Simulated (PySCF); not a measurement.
**C3H8B (charge −1): NMR shielding calculation**

System: C3H8B, charge −1.
Method: GIAO KT3/pcSseg-2 NMR shielding, non-relativistic, gas phase (PySCF 2.14.0).

The run did not end well. The geometry comes from this level: GFN2-xTB.

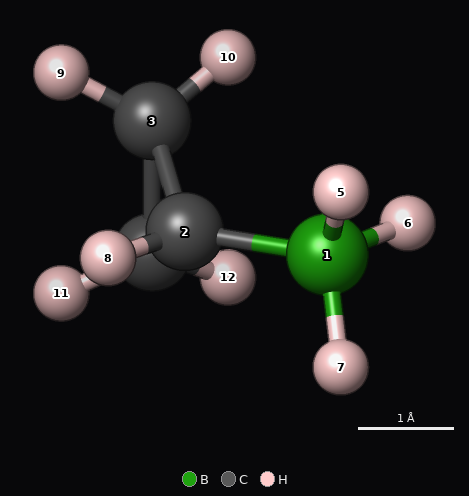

Figure 1. The structure (ball-and-stick view, seen at an oblique angle; atoms are numbered from 1 in the order of the input).

Input:
```
{"job": {"kind": "nmr", "xc": "KT3", "basis": "pcSseg-2", "pop": true, "scf": {"max_cycle": 2, "diis": false}}, "charge": -1, "multiplicity": 1}
B      1.563793     0.175873     0.111817
C      0.089484    -0.209979    -0.477744
C     -1.019399    -0.727305     0.391504
C     -1.127447     0.633047    -0.230272
H      2.250850    -0.838665     0.183852
H      1.466879     0.679825     1.222778
H      2.110774     0.968660    -0.648514
H      0.099553    -0.663834    -1.472681
H     -1.688631    -1.506676     0.029762
H     -0.846907    -0.782257     1.458866
H     -1.870019     0.776709    -1.013960
H     -1.027733     1.493915     0.418565
```

The first line tells a small driver script what to run in PySCF; the rest is the geometry in Å.

Command:
```bash
OMP_NUM_THREADS=1 python <driver script> task.json out
```

What the program printed:
```
final grid: 87808 points
cycle   1  E = -146.2700192989  dE =  2.040e-01  |g| = 6.874e-01  |ddm| = 2.248e+00
cycle   2  E = -145.7523772556  dE =  5.176e-01  |g| = 1.426e+00  |ddm| = 1.146e+01
SCF not converged, last energy = -145.7523772556
```

What the run reported:

| quantity | value |
| --- | --- |
| outcome | not converged |
| total energy | −145.752377 hartree |
| HOMO | 3.39 eV |
| LUMO | 4.23 eV |
| hardware | 1 CPU thread, shared host |
| wall time | 17 s |
| peak memory | 0.68 GiB |

Diagnosis:

Some settings of this run were drawn to be unusual or wrong. The run did not converge. At least one of its steps failed, so the values that rest on that step are not results.

Hardware used: one thread of AMD EPYC 7571. The machine was shared with other jobs.
